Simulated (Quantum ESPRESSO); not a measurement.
# puckered GeSe, 1 layer: a series in strain along the first axis, part 3 of 7

Wanted: a table for puckered GeSe, 1 layer against strain along the first axis, and what can be fitted to it.

Quantum ESPRESSO 7.5; plane-wave DFT, PBE, GBRV ultrasoft pseudopotentials.

So far. Step 2 (Variable-cell relaxation of the reference):  The last row is no step: it is a fresh SCF in the final cell with a new plane-wave basis, -0 meV from the row before. Step 3 (Relaxation with pw.x, -4 %): The relaxation lowers the energy by 5 meV an atom.

## (4) SCF with pw.x, -4 %

The self-consistent run of this member.

Contents of m0.scf.in:

```
&control
  prefix = 'm0.scf'
  outdir = './out'
  pseudo_dir = './pseudo'
  calculation = 'scf'
  tprnfor = .true.
/
&system
  ibrav = 0
  nat = 4
  ntyp = 2
  ecutwfc = 40
  ecutrho = 200
  occupations = 'smearing'
  smearing = 'fd'
  degauss = 0.002
  nbnd = 24
/
&electrons
  conv_thr = 1e-09
  mixing_beta = 0.4
  electron_maxstep = 120
  mixing_mode = 'plain'
/
ATOMIC_SPECIES
  Ge  72.6300  ge_pbe_v1.4.uspp.F.UPF
  Se  78.9710  se_pbe_v1.uspp.F.UPF
CELL_PARAMETERS angstrom
  4.11531745056000 0.00000000000000 0.00000000000000
  0.00000000000000 3.97134364500000 0.00000000000000
  0.00000000000000 0.00000000000000 17.59600000000000
ATOMIC_POSITIONS crystal
  Ge  0.033395977500 0.000000000000 0.432327530200
  Se  0.466604022500 0.500000000000 0.424135157700
  Se  0.966604022500 0.000000000000 0.575864842300
  Ge  0.533395977500 0.500000000000 0.567672469800
K_POINTS automatic
  8 8 1 0 0 0
```

Launch:

```
$ OMP_NUM_THREADS=1 mpirun -n 4 pw.x -nk 4 -in m0.scf.in > m0.scf.out
```

The log of the run:

```text
[banner, memory and clock lines left out]
Program PWSCF v.7.5 starts
[citation notice left out]

[...]
Message from routine setup:
[...]
bravais-lattice index     =            0
     lattice parameter (alat)  =       7.7768  a.u.
     unit-cell volume          =    1940.6685 (a.u.)^3
     number of atoms/cell      =            4
     number of atomic types    =            2
     number of electrons       =        40.00
     number of Kohn-Sham states=           24
     kinetic-energy cutoff     =      40.0000  Ry
     charge density cutoff     =     200.0000  Ry
     scf convergence threshold =      1.0E-09
     mixing beta               =       0.4000
     number of iterations used =            8  plain     mixing
     Exchange-correlation= SLA  PW   PBE  PBE
                           (   1   4   3   4   0   0   0)

[...]
PseudoPot. # 1 for Ge read from file:
     ./pseudo/ge_pbe_v1.4.uspp.F.UPF
     Pseudo is Ultrasoft + core correction, Zval = 14.0
     Generated by new atomic code, or converted to UPF format
     Using radial grid of  873 points,  6 beta functions with:
                l(1) =   0
                l(2) =   0
                l(3) =   1
                l(4) =   1
                l(5) =   2
                l(6) =   2
     Q(r) pseudized with  8 coefficients,  rinner =    1.400   1.400   1.400
                                                       1.400   1.400

     PseudoPot. # 2 for Se read from file:
     ./pseudo/se_pbe_v1.uspp.F.UPF
     Pseudo is Ultrasoft + core correction, Zval =  6.0
     Generated by new atomic code, or converted to UPF format
     Using radial grid of  877 points,  6 beta functions with:
                l(1) =   0
                l(2) =   0
                l(3) =   1
                l(4) =   1
                l(5) =   2
                l(6) =   2
     Q(r) pseudized with  8 coefficients,  rinner =    1.300   1.300   1.300
                                                       1.300   1.300

     atomic species   valence    mass     pseudopotential
     Ge               14.00    72.63000     Ge( 1.00)
     Se                6.00    78.97100     Se( 1.00)

      4 Sym. Ops. (no inversion) found ( 2 have fractional translation)

[...]
number of k points=    25  Fermi-Dirac smearing, width (Ry)=  0.0020
[...]
Dense  grid:    92687 G-vectors     FFT dimensions: (  36,  36, 150)

     Smooth grid:    66321 G-vectors     FFT dimensions: (  32,  32, 135)

     Initial potential from superposition of free atoms

     starting charge      39.9981, renormalised to      40.0000

     negative rho (up, down):  2.860E-04 0.000E+00
     Starting wfcs are   26 randomized atomic wfcs

     per-process dynamical memory:    83.3 Mb

     Self-consistent Calculation

     iteration #  1     ecut=    40.00 Ry     beta= 0.40
     Davidson diagonalization with overlap
     ethr =  1.00E-02,  avg # of iterations =  2.3

     Threshold (ethr) on eigenvalues was too large:
     Diagonalizing with lowered threshold

     Davidson diagonalization with overlap
     ethr =  1.84E-04,  avg # of iterations =  3.1

     negative rho (up, down):  2.517E-04 0.000E+00

     total energy              =    -514.55111363 Ry
     estimated scf accuracy    <       0.07152420 Ry

     iteration #  2     ecut=    40.00 Ry     beta= 0.40
[...]
negative rho (up, down):  2.670E-04 0.000E+00

[...]
total energy              =    -514.56238889 Ry
     estimated scf accuracy    <       0.00778348 Ry

     iteration #  3     ecut=    40.00 Ry     beta= 0.40
[...]
negative rho (up, down):  3.353E-04 0.000E+00

[...]
total energy              =    -514.56254020 Ry
     estimated scf accuracy    <       0.00223992 Ry

     iteration #  4     ecut=    40.00 Ry     beta= 0.40
[...]
negative rho (up, down):  3.357E-04 0.000E+00

[...]
total energy              =    -514.56268431 Ry
     estimated scf accuracy    <       0.00006546 Ry

     iteration #  5     ecut=    40.00 Ry     beta= 0.40
[...]
negative rho (up, down):  3.370E-04 0.000E+00

[...]
total energy              =    -514.56273432 Ry
     estimated scf accuracy    <       0.00000981 Ry

     iteration #  6     ecut=    40.00 Ry     beta= 0.40
[...]
negative rho (up, down):  3.400E-04 0.000E+00

[...]
total energy              =    -514.56273617 Ry
     estimated scf accuracy    <       0.00000052 Ry

     iteration #  7     ecut=    40.00 Ry     beta= 0.40
[...]
negative rho (up, down):  3.426E-04 0.000E+00

[...]
total energy              =    -514.56273645 Ry
     estimated scf accuracy    <       0.00000011 Ry

     iteration #  8     ecut=    40.00 Ry     beta= 0.40
[...]
negative rho (up, down):  3.447E-04 0.000E+00

[...]
total energy              =    -514.56273648 Ry
     estimated scf accuracy    <          6.8E-09 Ry

     iteration #  9     ecut=    40.00 Ry     beta= 0.40
[...]
negative rho (up, down):  3.462E-04 0.000E+00

[...]
total energy              =    -514.56273649 Ry
     estimated scf accuracy    <          1.2E-09 Ry

     iteration # 10     ecut=    40.00 Ry     beta= 0.40
[...]
negative rho (up, down):  3.486E-04 0.000E+00

[...]
End of self-consistent calculation

          k = 0.0000 0.0000 0.0000 (  8291 PWs)   bands (ev):

   -25.2785 -25.2744 -25.2710 -25.2700 -25.2667 -25.2584 -25.2528 -25.2499
   -25.2474 -25.2431 -14.9049 -13.5236  -7.8634  -6.7034  -4.5108  -4.1520
    -4.0816  -2.6744  -2.6257  -1.5969   0.9484   2.3164   3.1207   3.2161

          k = 0.0000 0.1295 0.0000 (  8299 PWs)   bands (ev):

   -25.2777 -25.2748 -25.2713 -25.2694 -25.2663 -25.2586 -25.2529 -25.2493
   -25.2479 -25.2430 -14.8068 -13.4829  -8.1550  -6.9659  -4.6014  -4.1028
    -3.8449  -2.6902  -2.1910  -1.6344   0.9303   2.7073   2.7271   3.0686

[...]
the Fermi energy is    -0.0331 ev

!    total energy              =    -514.56273648 Ry
     estimated scf accuracy    <          1.1E-10 Ry
     smearing contrib. (-TS)   =      -0.00000000 Ry
     internal energy E=F+TS    =    -514.56273648 Ry

     The total energy is F=E-TS. E is the sum of the following terms:
     one-electron contribution =   -1319.18622676 Ry
     hartree contribution      =     679.53337152 Ry
     xc contribution           =    -175.80495219 Ry
     ewald contribution        =     300.89507095 Ry

     convergence has been achieved in  10 iterations

     negative rho (up, down):  3.486E-04 0.000E+00

     Forces acting on atoms (cartesian axes, Ry/au):

     atom    1 type  1   force =    -0.00007448    0.00000000   -0.00003143
     atom    2 type  2   force =     0.00007448    0.00000000   -0.00006658
     atom    3 type  2   force =     0.00007448    0.00000000    0.00006658
     atom    4 type  1   force =    -0.00007448    0.00000000    0.00003143

     Total force =     0.000182     Total SCF correction =     0.000055
     SCF correction compared to forces is large: reduce conv_thr to get better values

[...]
```

Elapsed: 24 s, on 4 MPI ranks of Arm Neoverse V2, shared host; peak memory 0.51 GiB.

Read from the output:

```
free energy                          : -7000.9827 eV
Fermi energy                         : -0.0331 eV
valence top, on the run's zero       : -0.5895 eV
conduction bottom, on the run's zero : 0.5122 eV
gap by band count                    : 1.102 eV
```

## (5) Electrostatic potential, -4 %

plot_num = 11 writes the bare and Hartree potential, from which vacuum levels or, in a crystal, the mean potential are read.

Contents of m0.pot.in:

```
&inputpp
  prefix = 'm0.scf'
  outdir = './out'
  filplot = 'm0.pot.dat'
  plot_num = 11
/
```

Launch:

```
$ OMP_NUM_THREADS=1 mpirun -n 4 pp.x -in m0.pot.in > m0.pot.out
```

The log of the run:

```text
[banner, memory and clock lines left out]
Program POST-PROC v.7.5 starts

          URL

     ./out/m0.scf.save/

     IMPORTANT: XC functional enforced from input :
     Exchange-correlation= PBE
                           (   1   4   3   4   0   0   0)
     Any further DFT definition will be discarded
     Please, verify this is what you really want

     negative rho (up, down):  3.486E-04 0.000E+00

     Calling punch_plot, plot_num =  11
     Writing data to file  m0.pot.dat
     Message from routine chdens:
     namelist plot not found or invalid, exiting
```

It took 0.97 s on 4 MPI ranks; peak memory 0.11 GiB.

Numbers from this step:

* slope of the potential above: 6.90e-5 eV/Å
* upper vacuum line continued to the top atoms, over the valence top: 4.373 eV
* slope of the potential below: -5.72e-5 eV/Å
* lower vacuum line continued to the bottom atoms, over the valence top: 4.373 eV
* vacuum level at the upper face over the valence top of the mesh: 4.374 eV
* vacuum level at the lower face over the valence top of the mesh: 4.374 eV

Electrostatic potential energy of an electron; zero at the highest filled level of the SCF mesh. The potential energy, planar mean by z:

```tsv
z (Å)	potential energy, planar mean (eV)
0	4.37
1	4.37
2	4.37
3	4.37
4	4.37
5	4.34
6	3.73
7	-7.29
8	-8.42
9	0.780
10	-14.7
11	0.614
12	4.18
13	4.36
14	4.37
15	4.37
16	4.37
17	4.37
```

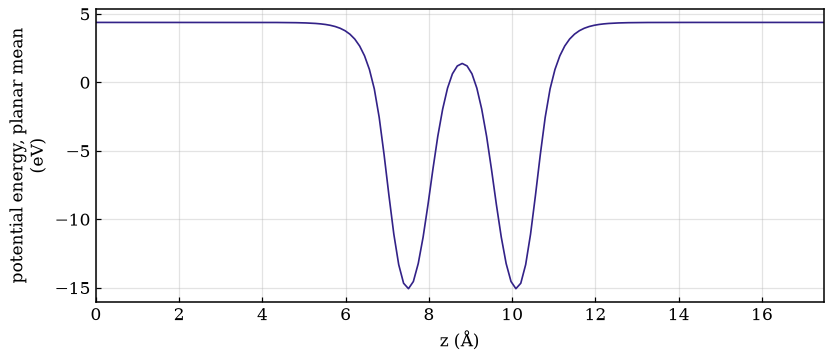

Potential energy, planar mean, plotted against z.

[end of part 3 of 7]

[Logs are printed without paths, hosts, clocks, repeated set-up lines and the standing remarks that a program may print on its own settings, such as how far it seeks lower states.]

[Hosts, paths, dates, database ids (printed as entryN), source tags and the programs' standing remarks are cut or masked in the printed files.]

[Maps of the electrostatic potential energy from the unnamed code leave out the sawtooth potential of an applied field or a dipole correction, so their vacuum need not be flat; planar profiles and work functions include it.]
